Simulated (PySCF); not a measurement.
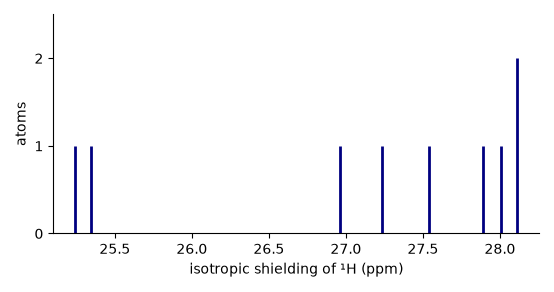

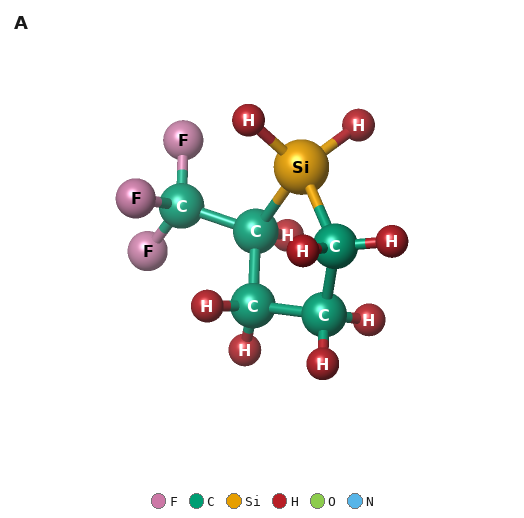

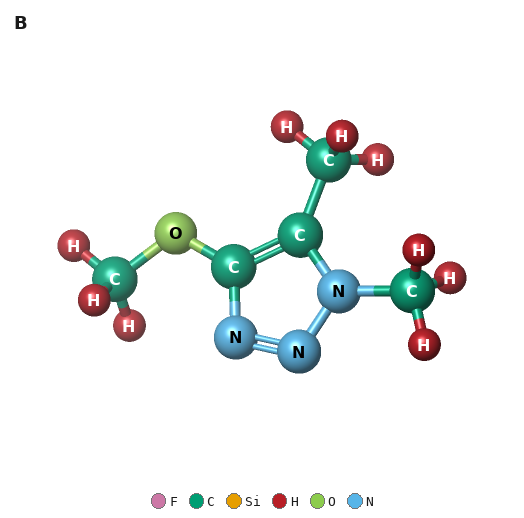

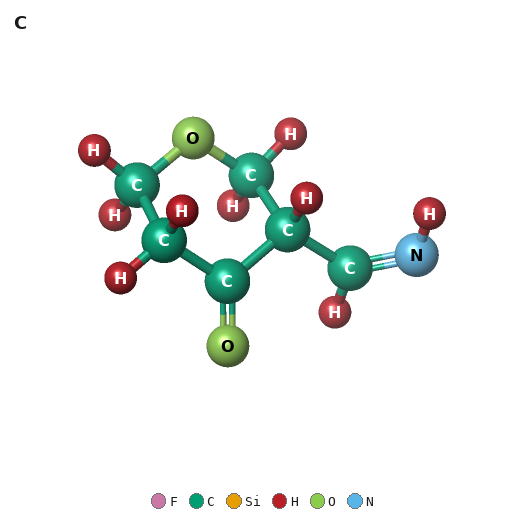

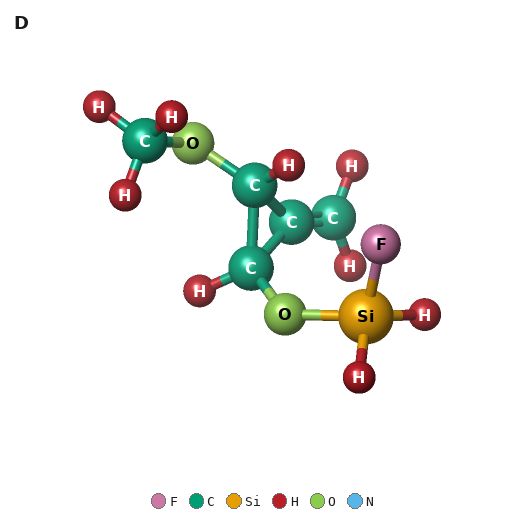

The sticks are computed shieldings of one of the molecules, for one fixed geometry (GFN2-xTB) with near-equal lines merged to their mean. Low shielding means a high chemical shift. Method: GIAO PBE0/pcSseg-1 NMR shielding, non-relativistic, gas phase (PySCF 2.14.0).

> Match the spectrum to a structure.

D, `C=C1[C@@H](OC)[C@@H]1O[SiH2]F`. Its 9 H atoms give lines at 25.24, 25.35, 26.96, 27.23, 27.54, 27.89, 28.01, 28.11 (2 atoms) ppm.

The geometry is semi-empirical. Around Si such bond lengths and angles can be off by a tenth of an ångström or more and by several degrees, and values that hang on the shape move with them.

Time and hardware: 4 timed runs behind this (PBE0/pcSseg-1 NMR shielding; inputs of 18 atoms) took 55 to 79 s of wall time each, on one thread of Arm Neoverse N1. The hosts were shared with other jobs, which can slow a run.
